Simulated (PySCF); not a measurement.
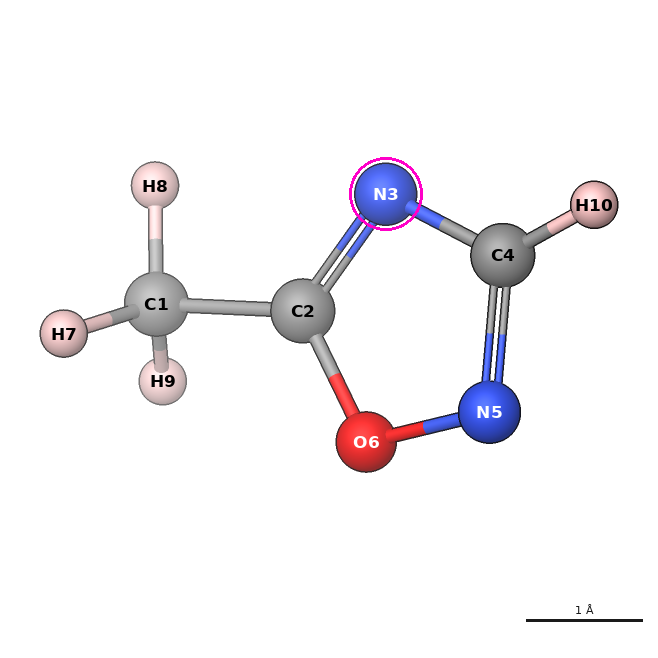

Orthographic view. Depth is shown by fading: the farther an atom, the more it takes the colour of the background. Geometry: a frame of a GFN2-xTB molecular-dynamics simulation, not a minimum.

**Name the neighbours of the circled atom.**

The circled atom is N3; it is bonded to C2, C4.

**What is the shortest path along bonds from the circled atom to H7?**

N3–C2–C1–H7, 3 bonds; through space the two are 3.06 Å apart.

**Of C1 and H7, which is nearer the viewer?**

H7; the bond to C1 points away from the viewer, so it looks shorter than its 1.16 Å.

**Which atom is farthest from the viewer?**

H9, 1.8 Å behind the mean position.

The PBE0/pcSseg-1 NMR shielding run behind this (10 atoms in its input) took 20 s (wall time) on one thread (processor not recorded).
